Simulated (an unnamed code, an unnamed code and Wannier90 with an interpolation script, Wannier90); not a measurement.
## G0W0 band structure of CdSe (Cadmoselite)

Aim: the G0W0 bands of CdSe (Cadmoselite) along the symmetry lines, with the gap off the mesh.

Main program and level: unnamed code; r2SCAN, Wannier functions and G0W0, plane waves, PAW.

The database entry behind the starting cell differs from later determinations by our own check (inner coordinate of an old entry), so it need not match the best structure at ambient conditions.

## 1. Starting point

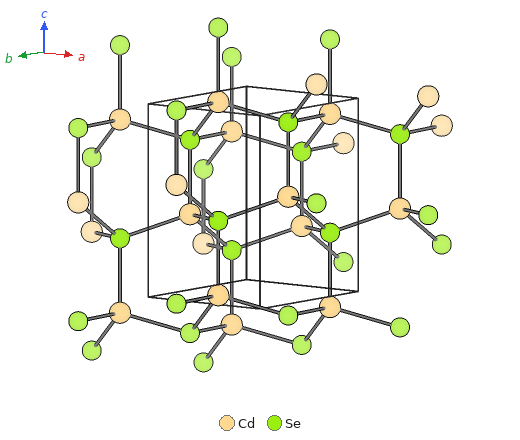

The starting structure, seen from a free direction (cadmium orange, selenium green). 2×2×1 cells are drawn. Some periodic images of atoms are drawn too.

Coordinates:

```cif
data_structure
_symmetry_space_group_name_H-M 'P6_3mc'
_symmetry_Int_Tables_number 186
_cell_length_a 4.3000
_cell_length_b 4.3000
_cell_length_c 7.0200
_cell_angle_alpha 90.000
_cell_angle_beta 90.000
_cell_angle_gamma 120.000
_cell_volume 112.41
loop_
_atom_site_label
_atom_site_type_symbol
_atom_site_symmetry_multiplicity
_atom_site_Wyckoff_symbol
_atom_site_fract_x
_atom_site_fract_y
_atom_site_fract_z
_atom_site_occupancy
Cd1 Cd 2 b 0.33333 0.66667 0.00000 1
Se1 Se 2 b 0.33333 0.66667 0.38500 1
```

The cell and positions come from the Crystallography Open Database and are kept as given unless a step says otherwise. The default PAW set here is soft_2. Its files were made with PBE.

## 2. r2SCAN bands

The cheap functional maps the bands first; the places of the edges decide which points the dearer methods must see.

This step: DFT, r2SCAN, plane waves, PAW.

Input file input.yaml:

```yaml
crystal:
  lattice:
    - [4.3, 0.0, 0.0]
    - [-2.15, 3.72390924, 0.0]
    - [0.0, 0.0, 7.02]
  atoms:
    - { symbol: Cd, position: [0.33333333, 0.66666667, 0.0] }
    - { symbol: Cd, position: [0.66666667, 0.33333333, 0.5] }
    - { symbol: Se, position: [0.33333333, 0.66666667, 0.385] }
    - { symbol: Se, position: [0.66666667, 0.33333333, 0.885] }
kpoints:
  mp_grid: { grid: [6, 6, 4] }
  band_path:
    path:
      - [[0.0, 0.0, 0.0], [0.5, 0.0, 0.0], [0.33333333, 0.33333333, 0.0], [0.0, 0.0, 0.0], [0.0, 0.0, 0.5], [0.5, 0.0, 0.5], [0.33333333, 0.33333333, 0.5], [0.0, 0.0, 0.5]]
      - [[0.5, 0.0, 0.5], [0.5, 0.0, 0.0]]
      - [[0.33333333, 0.33333333, 0.5], [0.33333333, 0.33333333, 0.0]]
    npoints: 10
hamiltonian:
  xc: r2scan
scf:
  occupations: { method: fermi_dirac, width: 0.02 }
  n_extra_bands: 59
output:
  eigenvalues: true
  fatbands: true
  write_density: true
  write_potential: true
  elf: true
  volumetric_format: npy
```

Launch:

```
$ dft run input.yaml --threads 8 --pin off --max-ram 18432MiB --backend cpu --events-out ev --progress --plain --runs-dir out
```

Numbers of over 12 decimals in the logs are rounded to 6 here.

The log of the run:

```text
scf.n_extra_bands = 59 over 36 filled bands (N_el = 72.0): the run solves 95 bands
Engine: dft, aarch64-unknown-linux-gnu
Pseudopotentials: kind: paw
Pseudopotential: Cd, paw, valence charge 20, recommended cutoff 500 eV (meta_gga), Cd.paw
Pseudopotential: Se, paw, valence charge 16, recommended cutoff 500 eV (meta_gga), Se.paw
Functional definition: r2SCAN
  parameter k0 = 0.174
  parameter k1 = 0.065
  parameter a1 = 4.9479
  exchange = r2scan_x(k0 = k0, k1 = k1, a1 = a1)
  correlation = r2scan_c
Crystal: 4 atoms, lattice volume = 112.410 Å³
Basis set: ecut = 500 eV, 2863 PW (Γ), exchange–correlation on 128×128×216 points (64 copies of the dense FFT grid, shifted against one another)
Bands: 95, of which v1, the nominal top of the filled ones, is band 36 counted from 1 (35 counted from 0)
Symmetry: 12 space group operations
Space group: P63mc (ITA 186), of the structure as read, at distance tolerance 4.8e-5 Å
k-points: 21 of 144 (time reversal used)
Non-local potential: Cd, projectors of the file, l = 0: 3, l = 1: 2, l = 2: 2, l = 3: 1
Non-local potential: Se, projectors of the file, l = 0: 2, l = 1: 2, l = 2: 3, l = 3: 1
PAW form: soft (Blöchl's): semilocal exchange-correlation on the pseudo side does not see the compensation charge
PAW frozen core: Cd, regenerated for the run's functional (the file was generated under x = pbe(κ = 0.804, μ = 0.219515), c = pbe(β = 0.066725))
PAW frozen core: Se, regenerated for the run's functional (the file was generated under x = pbe(κ = 0.804, μ = 0.219515), c = pbe(β = 0.066725))
PAW one-centre angular grid: Cd, 590 points (default); XC on 160 Gauss nodes
PAW one-centre angular grid: Se, 590 points (default); XC on 160 Gauss nodes
Initial density: superposition of atomic densities (neutral atoms: chi_scale 0, normalization atom), corrected by the library's trained network
Initial wavefunctions: pseudopotential atomic-orbital guess
Functional: x = r2scan, c = r2scan; τ floored in thin density (d = 2e-4 eV/Å³)
SCF iter   1: F=—  HF=-27495.619564 eV  |F-HF|=—  |Δ(HF+E_count)|=         —  Δρ=5.26e-3  dr2=1.94e-2  dr2_τ=3.10e-2  ethr=1.77e-3  ⟨swp⟩=6.5  Hψ=8510  notcnv=0  defer=600
preconditioner: auto → Resta (q_TF=auto, 2.533 Å⁻¹)  ε∞=1.6  [insulator: Δε(μ)=1.201 eV  Ē_g=28.038 eV  σ=0.020 eV  W_gap=1.00  n_scr=34 (ndim 8)  ℏωp=21.0 eV  f_vac=0.201  D(μ)=0.00/eV (n_scr^D=0)  ε∞_Penn≈1.6]
SCF iter   2: F=—  HF=-27495.635614 eV  |F-HF|=—  |Δ(HF+E_count)|=   1.60e-2  Δρ=2.69e-3  dr2=3.59e-3  dr2_τ=8.96e-4  ethr=2.69e-5  ⟨swp⟩=2.0  Hψ=2832  notcnv=0  defer=1095
SCF iter   3: F=—  HF=-27495.637473 eV  |F-HF|=—  |Δ(HF+E_count)|=   1.86e-3  Δρ=8.60e-4  dr2=4.84e-4  dr2_τ=5.37e-5  ethr=4.99e-6  ⟨swp⟩=2.5  Hψ=1491  notcnv=0  defer=1095
SCF iter   4: F=—  HF=-27495.637700 eV  |F-HF|=—  |Δ(HF+E_count)|=   2.27e-4  Δρ=1.32e-4  dr2=1.49e-5  dr2_τ=1.08e-6  ethr=6.72e-7  ⟨swp⟩=2.6  Hψ=1586  notcnv=0  defer=1095
SCF iter   5: F=—  HF=-27495.637725 eV  |F-HF|=—  |Δ(HF+E_count)|=   2.49e-5  Δρ=4.35e-5  dr2=1.94e-6  dr2_τ=8.14e-8  ethr=2.08e-8  ⟨swp⟩=2.0  Hψ=1634  notcnv=0  defer=1095
SCF iter   6: F=-27495.637727 eV  HF=-27495.637727 eV  |F-HF|=2.53e-8  |Δ(HF+E_count)|=   1.43e-6  Δρ=7.47e-6  dr2=4.39e-8  dr2_τ=3.22e-9  ethr=1.39e-10  ⟨swp⟩=9.5  Hψ=11641  notcnv=0
SCF 1 converged in 6 iterations: F = -27495.637727 eV  dr2 = 4.39e-8
[...]
NSCF: frozen V_eff on 93 k-points
SCF converged after 6 iterations
Free energy (F): -27495.637727 eV
Harris-Foulkes:  -27495.637727 eV  (|F-HF|=2.53e-8)
Internal energy: -27495.637727 eV  (E = F + TS)
E sigma→0 (E₀):  -27495.637727 eV
Fermi energy:    7.788553 eV
--- Per-component energies (eV) ---
  E_band       = -1854.936380
  E_kinetic    = 1249.678020
  E_local      = -12784.284851  (includes V_loc(G=0)·N_el)
  E_nonlocal   = -1121.570463
  E_hartree    = 6084.562688
  E_xc         = -533.862847
  E_vxc        = -704.121367  (∫ρ·V_xc dr)
  E_paw        = -12062.498022  (= ΣΔE_a)
  E_vpaw       = -708.800567  (= ΣTr[D̂ρ^β])
  E_aug_tail   = -0.000405  (compensation charges beyond the density's cutoff)
  E_vtau       = 45.053281  (kinetic-family band-sum trace: ∫τ·v_τ [+ j·A + Jᵃ·Aᵃ] dr)
  E_ewald      = -8323.002766
  E_core_change = -4.659082  (= ΣΔE_core)
  E_smearing   = -0.000000  (= −TS)
  E_closure    = -0.000000  (closes the sum)
  Σ components = -27495.637727   (vs F -27495.637727, Δ=0.00e0)
--- Band table (eV; the first three rows and the last of 21) ---
  k-point 0: bands = [... 32 lower, 6.4593, 7.1677, 7.1809, 7.1809, 8.3776, 9.7801, 13.5940, 13.5940, ... 55 higher]
  k-point 1: bands = [... 32 lower, 6.5585, 6.5585, 7.0681, 7.0681, 9.3271, 9.8866, 13.3902, 13.6694, ... 55 higher]
  k-point 2: bands = [... 32 lower, 6.8065, 6.8065, 6.8065, 6.8065, 9.9902, 9.9902, 13.4645, 13.4645, ... 55 higher]
  k-point 20: bands = [... 32 lower, 4.6552, 4.6552, 6.1074, 6.1074, 11.4668, 11.4668, 13.4055, 13.4055, ... 55 higher]
```

The job ended after 29 s (8 threads of Arm Neoverse V2, shared host; peak memory 1.5 GiB).

This step gave:

* filled bands: 36
* gap: 1.197 eV
* valence top at: Γ
* conduction bottom at: Γ
* least direct gap: 1.197 eV

The gap is direct, at Γ.

The electronic bands at the labelled points (eV, zero at the top of the highest nominally filled band):

| point | band 33 | band 34 | band 35 | band 36 | band 37 | band 38 | band 39 | band 40 |
| --- | --- | --- | --- | --- | --- | --- | --- | --- |
| Γ | -0.72 | -0.01 | 0.00 | 0.00 | 1.20 | 2.60 | 6.41 | 6.41 |
| M | -2.59 | -1.88 | -1.25 | -0.84 | 3.69 | 3.70 | 5.13 | 6.66 |
| K | -3.12 | -1.81 | -1.81 | -1.81 | 4.66 | 5.30 | 5.30 | 7.41 |
| Γ | -0.72 | -0.01 | 0.00 | 0.00 | 1.20 | 2.60 | 6.41 | 6.41 |
| A | -0.37 | -0.37 | -0.37 | -0.37 | 2.81 | 2.81 | 6.28 | 6.28 |
| L | -1.40 | -1.40 | -1.30 | -1.30 | 3.40 | 3.40 | 5.22 | 5.22 |
| H | -2.53 | -2.53 | -1.07 | -1.07 | 4.29 | 4.29 | 6.22 | 6.22 |
| A | -0.37 | -0.37 | -0.37 | -0.37 | 2.81 | 2.81 | 6.28 | 6.28 |
| jump to L | -1.40 | -1.40 | -1.30 | -1.30 | 3.40 | 3.40 | 5.22 | 5.22 |
| M | -2.59 | -1.88 | -1.25 | -0.84 | 3.69 | 3.70 | 5.13 | 6.66 |
| jump to H | -2.53 | -2.53 | -1.07 | -1.07 | 4.29 | 4.29 | 6.22 | 6.22 |
| K | -3.12 | -1.81 | -1.81 | -1.81 | 4.66 | 5.30 | 5.30 | 7.41 |

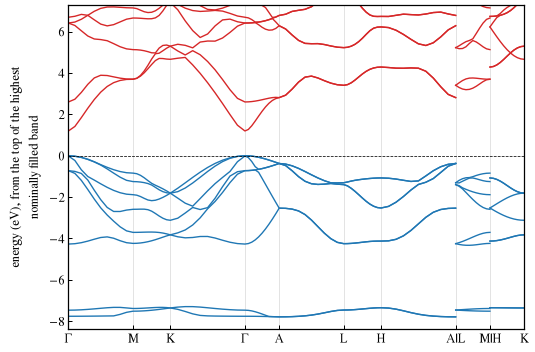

Electronic bands along the path; lines of filled and empty bands in two colours.

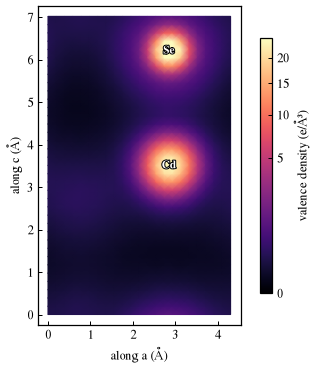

Valence density in the ac plane at fractional y = 0.333, with atoms of Cd and Se within 0.2 Å of it. It is the smooth field of the valence electrons, not physical close to the nuclei. The colour scale is stretched toward low values.

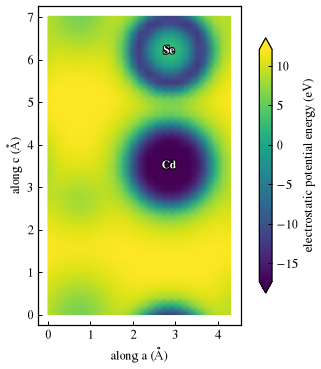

Electrostatic potential energy in the ac plane at fractional y = 0.333, with atoms of Cd and Se within 0.2 Å of it. With pseudopotentials it is smooth inside the atoms' cores, unlike the true potential.

## 3. Overlaps and projections on 12×12×8

This step: overlaps and projections of r2SCAN states for Wannier90, plane waves, PAW.

input.yaml, the sections that differ from step 2:

```yaml
kpoints:
  mp_grid: { grid: [6, 6, 4] }
scf:
  occupations: { method: fixed }
  n_extra_bands: 59
output:
  wannier:
    kmesh: [12, 12, 8]
    projections: [{ species: Cd, l: s, shell: 5 }, { species: Se, l: p, shell: 4 }]
    minimise: false
    seedname: w
    disentanglement: { window: [2.7, 14.52], frozen_window: [2.7, 9.78] }
# crystal, hamiltonian: as in step 2
```

The log of the run:

```text
[...]
Crystal: 4 atoms, lattice volume = 112.410 Å³
Basis set: ecut = 500 eV, 2863 PW (Γ), exchange–correlation on 128×128×216 points (64 copies of the dense FFT grid, shifted against one another)
Bands: 95, of which v1, the nominal top of the filled ones, is band 36 counted from 1 (35 counted from 0)
Symmetry: 12 space group operations
[...]
k-points: 21 of 144 (time reversal used)
[...]
--- Band table (eV; the first three rows and the last of 21) ---
  k-point 0: bands = [... 32 lower, 6.4593, 7.1677, 7.1809, 7.1809, 8.3776, 9.7801, 13.5940, 13.5940, ... 55 higher]
  k-point 1: bands = [... 32 lower, 6.5585, 6.5585, 7.0681, 7.0681, 9.3271, 9.8866, 13.3902, 13.6694, ... 55 higher]
  k-point 2: bands = [... 32 lower, 6.8065, 6.8065, 6.8065, 6.8065, 9.9902, 9.9902, 13.4645, 13.4645, ... 55 higher]
  k-point 20: bands = [... 32 lower, 4.6552, 4.6552, 6.1074, 6.1074, 11.4668, 11.4668, 13.4055, 13.4055, ... 55 higher]
[key lines of the parts left out:]
SCF converged after 6 iterations
Free energy (F): -27495.637727 eV
Fermi energy:    7.180906 eV
```

Run time: 53 s. Hardware: 8 threads; peak memory 6.1 GiB; 5.3 min of CPU time.

[end of part 1 of 3]

[Paths, hosts, dates, memory and timing lines, banners, echoed tables and standing remarks are left out of the program output.]

[Logs are printed without paths, hosts, clocks, repeated set-up lines and the standing remarks that a program may print on its own settings, such as how far it seeks lower states.]

[Runs of the session that timed out or met a known fault of the program may be left out.]

[Hosts, paths, dates, database ids (printed as entryN), source tags and the programs' standing remarks are cut or masked in the printed files.]
